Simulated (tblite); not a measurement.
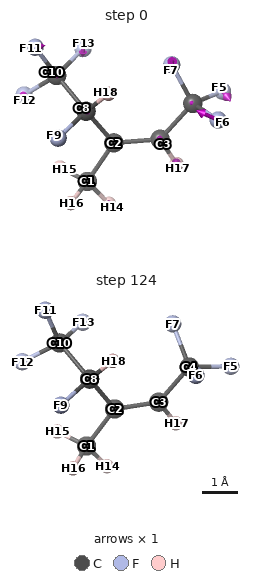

The structure of C6H5F7 before (top) and after (bottom) a relaxation, at one scale. The purple arrows give the displacements, at their true length.

The picture is a ball-and-stick view, seen at a tilt.

These are results of GFN2-xTB geometry optimisation, gas phase in tblite 0.8.0, not measurements. 

What changed between the two?

The atom that moves furthest after the best rigid fit is F6 (0.76 Å). By element the largest moves are F 0.76 Å, H 0.28 Å, C 0.16 Å. Among the contacts that change: C2–C3 1.366 → 1.330 Å, C2–C8 1.532 → 1.513 Å, C10–F12 1.354 → 1.335 Å, C10–F11 1.350 → 1.332 Å. Bond angles that change, for instance: C2–C3–C4 129.3° → 125.2°, C2–C8–C10 114.1° → 110.7°, C1–C2–C3 120.0° → 122.7°. Among other motions, groups turn about C3–C4 by about 35°. Over 124 geometry steps the energy falls by 16.7 kJ/mol. Cost: 1 s on 1 thread of Arm Neoverse V1 (shared host).
